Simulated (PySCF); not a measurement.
**NMR shielding calculation, with input and output: C6H12O2**

System: C6H12O2.
Method: GIAO PBE0/pcSseg-1 NMR shielding, non-relativistic, IEF-PCM chloroform (PySCF 2.14.0).

The geometry comes from this level: GFN2-xTB. Figures and captions count atoms from 1; the log counts them from 0 in places.

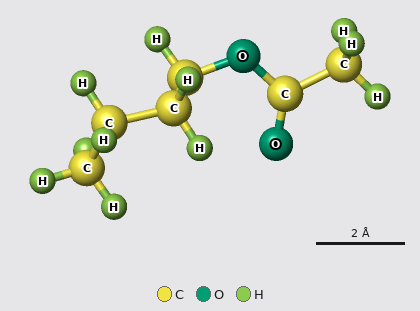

*The input geometry (ball-and-stick view, seen at a tilt).*

Bond lengths as drawn: C–C 1.51 to 1.53 Å, C–H 1.09 Å and C–O 1.20 to 1.43 Å.

## Input file
```
{"job": {"xc": "PBE0", "basis": "pcSseg-1", "solvent": "chloroform", "kind": "nmr", "pop": false}, "charge": 0, "multiplicity": 1}
C     -2.669517    -1.034963    -0.693278
C     -2.253008    -0.314321     0.583702
C     -0.738286    -0.259962     0.773678
C     -0.041152     0.583303    -0.291757
O      1.333504     0.793164     0.034397
C      2.193490    -0.178558    -0.289266
C      3.594118     0.191359     0.125054
O      1.881384    -1.196898    -0.846693
H     -3.750535    -1.150134    -0.724096
H     -2.217249    -2.022815    -0.735674
H     -2.363475    -0.478372    -1.574936
H     -2.684433    -0.835063     1.441154
H     -2.653982     0.701914     0.577838
H     -0.511076     0.171898     1.751522
H     -0.326280    -1.270605     0.744421
H     -0.098649     0.093835    -1.268243
H     -0.478344     1.582946    -0.345564
H      4.261786    -0.644034    -0.059992
H      3.604734     0.457778     1.178489
H      3.919683     1.056684    -0.447448
```

The first line tells a small driver script what to run in PySCF; the rest is the geometry in Å.

Hardware: 1 CPU thread, shared host.

Command:
```bash
OMP_NUM_THREADS=1 python <driver script> task.json out
```

## The program's output
```
coarse grid: 16128 points
cycle   1  E = -385.6211527283  dE =  9.774e-01  |g| = 8.988e-01  |ddm| = 3.757e+00
cycle   2  E = -385.3861455623  dE =  2.350e-01  |g| = 1.456e+00  |ddm| = 1.445e+00
cycle   3  E = -385.7663174402  dE = -3.802e-01  |g| = 2.281e-01  |ddm| = 9.938e-01
cycle   4  E = -385.7758093425  dE = -9.492e-03  |g| = 6.736e-02  |ddm| = 1.758e-01
cycle   5  E = -385.7764676700  dE = -6.583e-04  |g| = 2.300e-02  |ddm| = 4.341e-02
cycle   6  E = -385.7765758960  dE = -1.082e-04  |g| = 3.995e-03  |ddm| = 1.623e-02
cycle   7  E = -385.7765790749  dE = -3.179e-06  |g| = 1.039e-03  |ddm| = 3.339e-03
final grid: 154128 points
cycle   8  E = -385.8473742779  dE = -3.806e-05  |g| = 1.444e-02  |ddm| = 2.818e-02
cycle   9  E = -385.8473332617  dE =  4.102e-05  |g| = 2.086e-02  |ddm| = 2.183e-02
cycle  10  E = -385.8474154860  dE = -8.222e-05  |g| = 1.995e-03  |ddm| = 1.264e-02
cycle  11  E = -385.8474162332  dE = -7.472e-07  |g| = 3.979e-04  |ddm| = 1.337e-03
cycle  12  E = -385.8474162544  dE = -2.117e-08  |g| = 2.125e-04  |ddm| = 3.664e-04
cycle  13  E = -385.8474162626  dE = -8.190e-09  |g| = 3.151e-05  |ddm| = 1.463e-04
cycle  14  E = -385.8474162628  dE = -2.059e-10  |g| = 7.730e-06  |ddm| = 3.047e-05
```

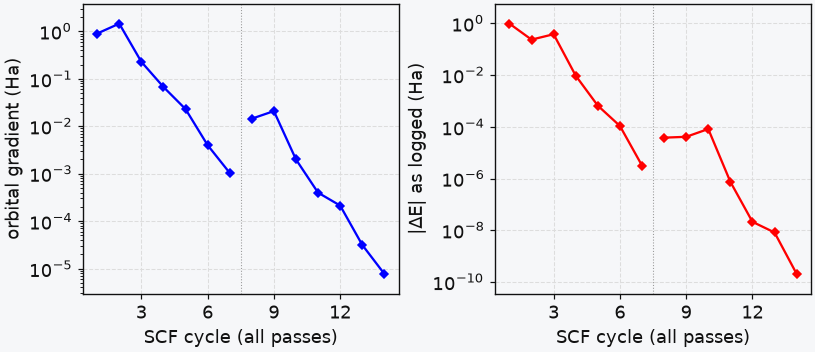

*Convergence of the self-consistent field: orbital gradient and size of the energy change against the SCF cycle. The dotted line marks the change from a coarse to the final integration grid.*

The first 7 cycles use a coarse grid, the final grid takes over at cycle 8, and the field converges after 14 cycles in all.

```
converged SCF energy = -385.8474162628

GIAO shielding tensors (ppm)
atom      isotropic    diamagn.    paramagn.     s11        s22        s33       span
  0 C      172.104     247.814     -75.709    157.706    171.995    186.612     28.906
  1 C      163.826     247.879     -84.053    157.581    162.173    171.725     14.144
  2 C      153.863     252.169     -98.306    134.083    153.599    173.907     39.824
  3 C      119.363     250.768    -131.405     76.920    118.845    162.324     85.403
  4 O      120.993     404.235    -283.242    -58.815    196.392    225.402    284.217
  5 C        7.764     250.256    -242.491    -89.754     39.403     73.645    163.398
  6 C      163.132     248.202     -85.070    140.413    153.724    195.260     54.847
  7 O      -88.308     407.065    -495.373   -370.085   -193.491    298.652    668.737
  8 H       30.562      27.396       3.166     25.858     27.737     38.091     12.234
  9 H       30.887      30.514       0.372     26.898     29.242     36.520      9.623
 10 H       30.689      31.119      -0.430     26.009     30.330     35.727      9.718
 11 H       30.047      30.113      -0.066     24.602     28.726     36.813     12.210
 12 H       30.388      31.296      -0.908     25.923     29.280     35.962     10.038
 13 H       30.114      33.784      -3.669     25.032     29.958     35.353     10.321
 14 H       29.824      35.031      -5.207     25.662     30.842     32.966      7.304
 15 H       26.689      34.829      -8.140     22.090     27.868     30.108      8.018
 16 H       28.004      33.068      -5.064     22.569     29.617     31.827      9.258
 17 H       29.847      26.363       3.484     25.632     28.322     35.589      9.956
 18 H       29.415      28.431       0.984     25.447     28.823     33.975      8.528
 19 H       29.275      26.792       2.483     25.633     27.995     34.198      8.565
```

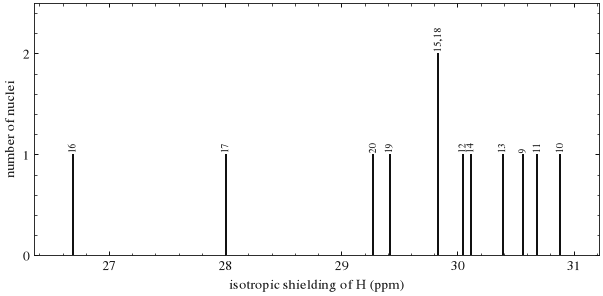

*Isotropic shieldings of the hydrogen nuclei in this fixed geometry, labelled by atom number; shielding grows to the right, so chemical shift grows to the left.*

The least shielded is H16 (26.7 ppm), the most shielded H10 (30.9 ppm).

## Summary

- outcome: converged
- total energy: −385.847416 hartree
- HOMO: −8.05 eV
- LUMO: 0.42 eV
- dipole moment: 2.23 D
- isotropic shielding, C: 7.8 to 172.1 ppm
- isotropic shielding, O: −88.3 to 121.0 ppm
- isotropic shielding, H: 26.7 to 30.9 ppm
- wall time: 32 s
- peak memory: 1 GiB

Hardware: one thread of Arm Neoverse V1. The machine was shared with other jobs.
